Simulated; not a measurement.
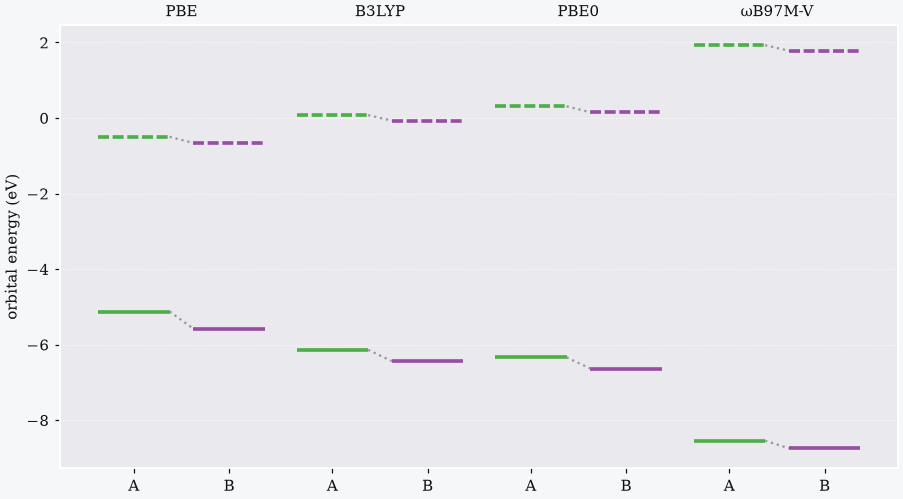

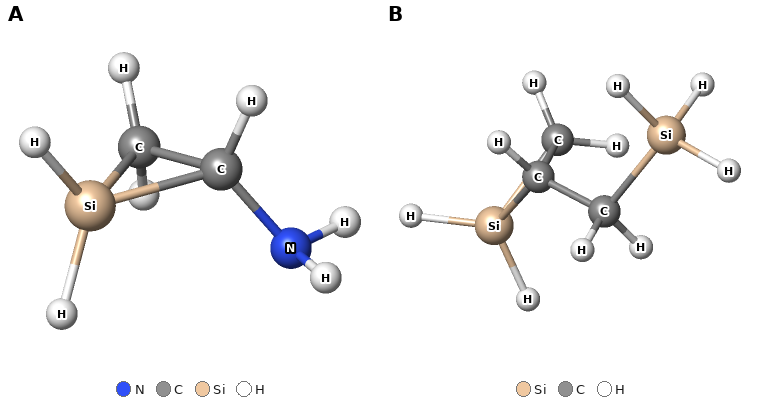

One change: A, C₂H₇NSi (SMILES N[C@H]1C[SiH2]1), becomes B, C₃H₁₀Si₂ (SMILES [SiH3]C[C@H]1C[SiH2]1). NH₂ on C is replaced by CH₅Si (bound through C). HOMO (solid) and LUMO (dashed) computed in def2-TZVPP at PBE0-D4/def2-TZVP geometries, both minima by their frequencies, gas phase. Empty levels above zero depend strongly on the basis.

Question: What does the change do to HOMO and LUMO?

Answer: PBE: the HOMO falls by 0.46 eV, the LUMO falls by 0.17 eV, and the separation goes from 4.63 to 4.91 eV. B3LYP: the HOMO falls by 0.30 eV, the LUMO falls by 0.14 eV, and the separation goes from 6.21 to 6.37 eV. PBE0: the HOMO falls by 0.29 eV, the LUMO falls by 0.16 eV, and the separation goes from 6.65 to 6.78 eV. ωB97M-V: the HOMO falls by 0.20 eV, the LUMO falls by 0.15 eV, and the separation goes from 10.47 to 10.53 eV.

Question: Do the functionals agree on the effect?

Answer: They agree on the direction for both levels; the HOMO shift lies between −0.46 and −0.20 eV and the LUMO shift between −0.17 and −0.14 eV, while the separations themselves differ by up to 5.8 eV between functionals.

Known limits of this run: one conformer of each flexible molecule.
